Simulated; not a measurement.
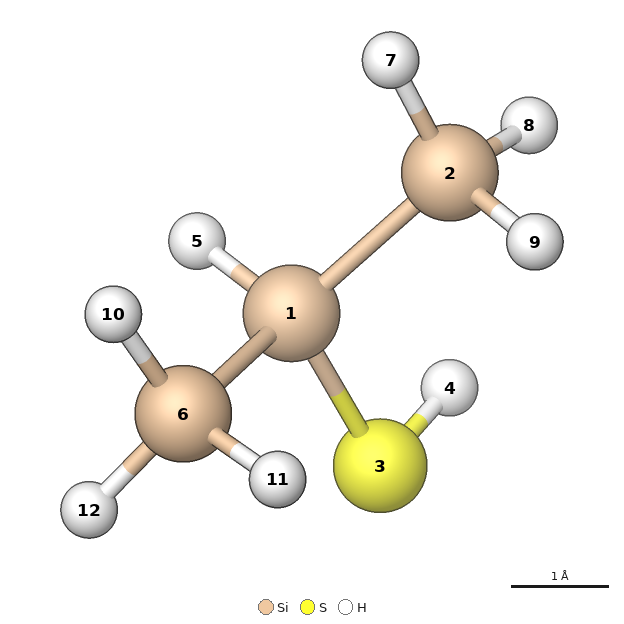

Orthographic view with a scale bar. Computed geometry: PBE0-D4/def2-TZVP optimisation.

Reconstruct the coordinates (Å) as seen: x to the right, y up, z towards the viewer, origin at the mean of the atomic positions.

```xyz
12
H8SSi3
Si  -0.34  -0.03  -0.67
Si   1.31   1.43   0.12
S    0.59  -1.61  -1.79
H    1.31  -0.80  -2.59
H   -1.32   0.72  -1.50
Si  -1.46  -1.07   1.10
H    0.69   2.60   0.81
H    2.13   1.92  -1.01
H    2.19   0.71   1.08
H   -2.19  -0.04   1.89
H   -0.48  -1.76   1.98
H   -2.44  -2.07   0.59
```

Cost: the PBE0-D4/def2-TZVP run behind this (12 atoms in its input) took 85 s of wall time on 4 threads of Intel Xeon at 2.7 GHz. The host was shared with other jobs. The program was a development build.
